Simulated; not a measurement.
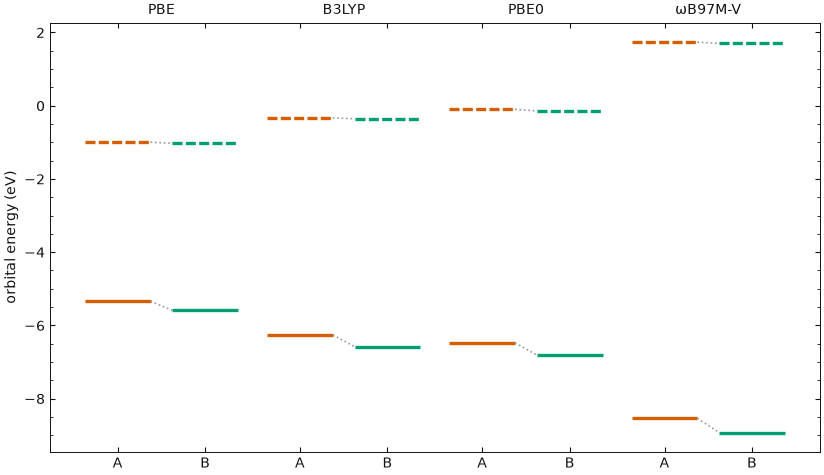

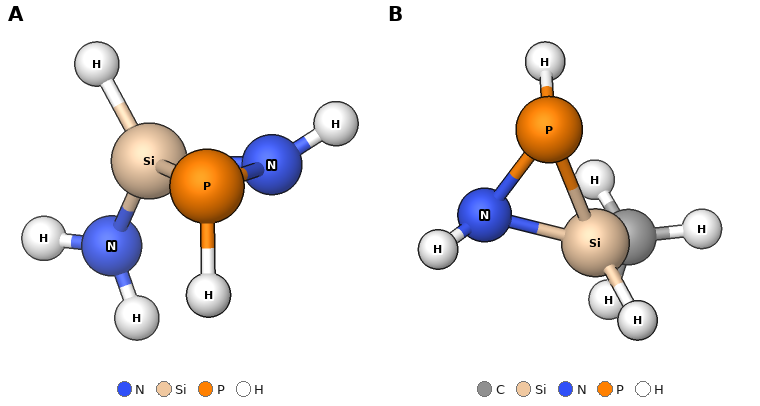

One change: A, SiPN₂H₅ (SMILES N[Si@@H]1NP1), becomes B, CH₆NPSi (SMILES C[Si@@H]1NP1). NH₂ on Si is replaced by CH₃. HOMO (solid) and LUMO (dashed) computed in def2-TZVPP at PBE0-D4/def2-TZVP geometries, both minima by their frequencies, gas phase. Empty levels above zero depend strongly on the basis.

### What does the change do to HOMO and LUMO?

PBE: the HOMO falls by 0.25 eV, the LUMO falls by 0.03 eV, and the separation goes from 4.34 to 4.56 eV. B3LYP: the HOMO falls by 0.32 eV, the LUMO falls by 0.02 eV, and the separation goes from 5.93 to 6.22 eV. PBE0: the HOMO falls by 0.34 eV, the LUMO falls by 0.05 eV, and the separation goes from 6.38 to 6.67 eV. ωB97M-V: the HOMO falls by 0.39 eV, the LUMO falls by 0.04 eV, and the separation goes from 10.28 to 10.63 eV.

### Do the functionals agree on the effect?

They agree on the direction for both levels; the HOMO shift lies between −0.39 and −0.25 eV and the LUMO shift between −0.05 and −0.02 eV, while the separations themselves differ by up to 6.1 eV between functionals.
